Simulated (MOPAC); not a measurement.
# C5H5BF3N (SMILES F[B-](F)(F)[n+]1ccccc1): PM7-HH

Aim: the vertical ionisation energy of C5H5BF3N at PM7-HH, from 2 runs. 

Program for the calculation: MOPAC 23.2.5.

8 further runs of the same task are left out: 1 that didn't finish, 7 set aside as unsound or not needed.

### Step 1. Starting point

The species is C5H5BF3N (15 atoms), meant as a singlet with charge 0. As SMILES, `F[B-](F)(F)[n+]1ccccc1`. The shape was relaxed beforehand at PM7-HH.

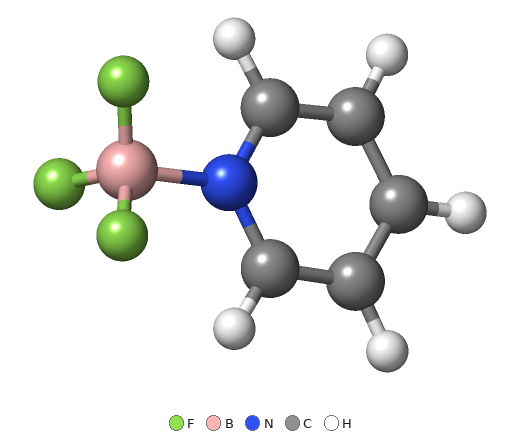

The structure, seen from a chosen angle (fluorine green, boron pink, nitrogen blue, carbon grey, hydrogen white).

### Step 2. Vibrational wavenumbers at PM7-HH

File input.mop:

```
PM7-HH THERMO(298,398,100) FORCE AUX(PRECISION=6) THREADS=1
C5H5BF3N frequencies

F -1.120040 1 -1.400446 1 -2.347734 1
B -0.403939 1 -0.249659 1 -2.236781 1
F 0.788965 1 -0.334951 1 -2.884006 1
F -1.111452 1 0.826917 1 -2.671848 1
N -0.101759 1 -0.053767 1 -0.620201 1
C 0.999695 1 -0.611985 1 -0.065267 1
C 1.268294 1 -0.482826 1 1.300854 1
C 0.381895 1 0.228201 1 2.106613 1
C -0.755178 1 0.787752 1 1.528308 1
C -0.975802 1 0.628026 1 0.156803 1
H 1.684024 1 -1.178872 1 -0.721063 1
H 2.164741 1 -0.939065 1 1.721999 1
H 0.574038 1 0.342871 1 3.175478 1
H -1.472919 1 1.345337 1 2.130878 1
H -1.875511 1 1.054987 1 -0.320553 1
```

Command:

```console
$ mopac input.mop
```

input.out:

```text
MOPAC v23.2.5
PM7-HH CALCULATION RESULTS
[...]
           Empirical Formula: C5 H5 N F3 B  =    15 atoms
      MOLECULAR POINT GROUP   :   Cs
[...]
 DIPOLE           X         Y         Z       TOTAL
 POINT-CHG.     2.204    -3.735    -7.143     8.357
 HYBRID         0.121    -0.164    -0.313     0.374
 SUM            2.326    -3.899    -7.456     8.730
          GRADIENT NORM =   0.03183
[...]
         ENERGY IS NOT MEANINGFULL. ZERO POINT ENERGY PRINTED
[...]
 FREQUENCY           -46.85         N  5 -- C 10         +11.8% (-99.9%)      0.0%
[...]
 FREQUENCY            86.75         B  2 -- N  5         +11.9% (245.5%)      0.0%
[...]
 FREQUENCY          2691.81         C  6 -- H 11         +47.4% ( 69.7%)    100.0%
[...]
 FREQUENCY          2739.77         C  8 -- H 13         +67.5% ( 83.2%)    100.0%
[...]
 FREQUENCY          2749.97         C  9 -- H 14         +48.6% ( 70.4%)    100.0%
[...]
 FREQUENCY          2761.09         C  7 -- H 12         +32.6% ( 57.6%)    100.0%
[...]
   TEMP. (K)   PARTITION FUNCTION   H.O.F.    ENTHALPY  HEAT CAPACITY ENTROPY
                                   KCAL/MOL   CAL/MOLE    CAL/K/MOL  CAL/K/MOL
 298.00  VIB.     0.1839D+03                  3737.9893    25.7950    22.9054
         ROT.     0.6109D+06                   888.2803     2.9808    29.4556
         INT.     0.1123D+09                  4626.2696    28.7758    52.3610
         TRA.     0.1721D+28                  1480.4672     4.9680    40.8623
         TOT.                     -260.086    6106.7368    33.7438    93.2233
 298.00  VIB.     0.1839D+03                  3737.9893    25.7950    22.9054
         ROT.     0.6109D+06                   888.2803     2.9808    29.4556
[...]
           FORCE CONSTANT IN CARTESIAN COORDINATES (Millidynes/A)
    ATOM   CHEMICAL       X               Y               Z
   NUMBER   SYMBOL  FORCE CONSTANT  FORCE CONSTANT  FORCE CONSTANT
      1       F        5.819083        0.494974        0.510485
      2       B        7.053472        6.808818        4.566484
      3       F        1.139868        5.105066        0.611683
      4       F        1.215108        2.009793        3.631716
      5       N        2.648838       11.236613        9.786486
      6       C        3.065726        9.846929       10.589286
      7       C        2.965838       10.755355        9.753172
      8       C        2.986151       10.917748        9.871365
      9       C        2.957269        9.803192       10.713904
     10       C        3.068345       10.543210        9.890386
[...]
 * JOB ENDED NORMALLY *
[...]
```

It took 0.75 s on 1 thread of AMD EPYC 7R43 (Zen 3), shared host.

### Step 3. The doublet cation: a single-point energy at PM7-HH

File run.mop:

```
uhf 1scf charge=1 disp pm7-hh aux(precision=6) t=10m threads=1
C5H5BF3N energy

F -1.120040 1 -1.400446 1 -2.347734 1
B -0.403939 1 -0.249659 1 -2.236781 1
F 0.788965 1 -0.334951 1 -2.884006 1
F -1.111452 1 0.826917 1 -2.671848 1
N -0.101759 1 -0.053767 1 -0.620201 1
C 0.999695 1 -0.611985 1 -0.065267 1
C 1.268294 1 -0.482826 1 1.300854 1
C 0.381895 1 0.228201 1 2.106613 1
C -0.755178 1 0.787752 1 1.528308 1
C -0.975802 1 0.628026 1 0.156803 1
H 1.684024 1 -1.178872 1 -0.721063 1
H 2.164741 1 -0.939065 1 1.721999 1
H 0.574038 1 0.342871 1 3.175478 1
H -1.472919 1 1.345337 1 2.130878 1
H -1.875511 1 1.054987 1 -0.320553 1
```

Command:

```console
$ mopac run.mop
```

run.out, cut to the lines that bear on the results:

```text
MOPAC v23.2.5
PM7-HH CALCULATION RESULTS
[...]
           Empirical Formula: C5 H5 N F3 B  =    15 atoms
      MOLECULAR POINT GROUP   :   Cs
[...]
     SCF FIELD WAS ACHIEVED
[...]
                              SUM =         -6.57346 KCAL/MOL = FINAL HEAT OF FORMATION
          TOTAL ENERGY            =      -2316.21883 EV
          ELECTRONIC ENERGY       =      -8813.68107 EV
          CORE-CORE REPULSION     =       6497.46224 EV
          COSMO AREA              =        158.88 SQUARE ANGSTROMS
          COSMO VOLUME            =        155.09 CUBIC ANGSTROMS
          IONIZATION POTENTIAL    =         16.717036 EV
          ALPHA SOMO LUMO (EV)    =        -16.717 -7.915
          BETA  SOMO LUMO (EV)    =        -16.724-10.581
          NO. OF ALPHA ELECTRONS  =         27
          NO. OF BETA  ELECTRONS  =         26
          MOLECULAR WEIGHT        =        146.9064         POINT GROUP:  Cs
[...]
                             CARTESIAN COORDINATES
   1    F       -1.120040000    -1.400446000    -2.347734000
[...]
              NET ATOMIC CHARGES AND DIPOLE CONTRIBUTIONS
  ATOM NO.   TYPE          CHARGE      No. of ELECS.   s-Pop       p-Pop
    1          F          -0.298559        7.2986     1.95195     5.34661
    2          B           0.580250        2.4197     0.65217     1.76758
    3          F          -0.304906        7.3049     1.95160     5.35331
    4          F          -0.304833        7.3048     1.95157     5.35326
    5          N          -0.191850        5.1918     1.60636     3.58549
    6          C           0.235516        3.7645     1.14809     2.61639
    7          C          -0.023090        4.0231     1.12821     2.89488
    8          C          -0.128101        4.1281     1.09974     3.02836
    9          C          -0.023019        4.0230     1.12822     2.89480
   10          C           0.235221        3.7648     1.14803     2.61675
   11          H           0.263359        0.7366     0.73664
   12          H           0.232846        0.7672     0.76715
[...]
 DIPOLE           X         Y         Z       TOTAL
 POINT-CHG.     2.640     1.604    14.661    14.983
 HYBRID         0.098     0.077     0.460     0.476
 SUM            2.738     1.681    15.120    15.458
[...]
 * JOB ENDED NORMALLY *
[...]
```

Wall time 0.1 s (1 thread of AMD EPYC 7R43 (Zen 3), shared host).

### Step 4. What came out

At PM7-HH:

| quantity | value |
| --- | --- |
| run 2, PM7-HH: heat of formation | -260.1 kcal/mol |
| run 2, PM7-HH: lowest harmonic wavenumber | 47i cm⁻¹ (imaginary) |
| run 2, PM7-HH: highest harmonic wavenumber | 2761 cm⁻¹ |
| doublet cation: total energy | -85.11947 Eh |
| doublet cation: HOMO energy (over α and β) | -16.72 eV |
| doublet cation: dispersion energy | -7.62 kJ/mol |
| doublet cation: heat of formation | -6.6 kcal/mol |
| doublet cation: ⟨S²⟩ | 0.798 |
| vertical ionisation energy (to the doublet cation) | 10.993 eV |

**Reading.** The vertical ionisation energy comes to 10.99 eV (254 kcal/mol). 1 mode is imaginary (lowest 47i cm⁻¹): a first-order saddle point.
